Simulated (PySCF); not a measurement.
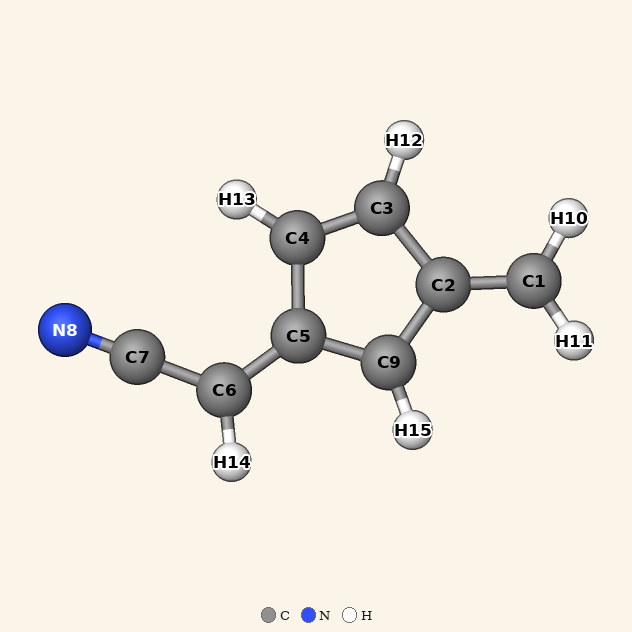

The species is neutral and a spin doublet. Computed geometry: GFN2-xTB optimisation. No frequency run is at hand to confirm it as a minimum. Level of theory: UKS B3LYP, pcH-1 on C H N, non-relativistic (PySCF 2.14.0). Fermi-contact and spin-dipolar terms alone, no spin-orbit part.

**Which nucleus has the largest dipolar (anisotropic) hyperfine coupling?**

13C at C9: principal values −44.9, −43.6, 88.5 MHz.

List the isotropic and dipolar parts for the nuclei with the largest dipolar parts, one of each equivalent set.

```json
{"atom": "C9", "isotope": "13C", "a_iso (MHz)": "48.2", "dipolar part (MHz)": "−44.9, −43.6, 88.5"}
{"atom": "C6", "isotope": "13C", "a_iso (MHz)": "39.0", "dipolar part (MHz)": "−36.1, −34.9, 71.0"}
{"atom": "C1", "isotope": "13C", "a_iso (MHz)": "27.6", "dipolar part (MHz)": "−26.3, −25.0, 51.3"}
{"atom": "C5", "isotope": "13C", "a_iso (MHz)": "−38.3", "dipolar part (MHz)": "−23.0, 9.1, 13.8"}
{"atom": "H15", "isotope": "1H", "a_iso (MHz)": "−34.7", "dipolar part (MHz)": "−18.5, −1.7, 20.1"}
{"atom": "C2", "isotope": "13C", "a_iso (MHz)": "−31.5", "dipolar part (MHz)": "−18.4, 7.0, 11.3"}
{"atom": "N8", "isotope": "14N", "a_iso (MHz)": "4.7", "dipolar part (MHz)": "−9.7, −7.4, 17.1"}
{"atom": "H14", "isotope": "1H", "a_iso (MHz)": "−29.8", "dipolar part (MHz)": "−13.9, −1.7, 15.7"}
```

Cost: the PySCF run behind this (15 atoms in its input) took 91 s of wall time on one thread of Arm Neoverse V2, with a peak memory of 0.97 GiB. The host was shared, so the time is rough.
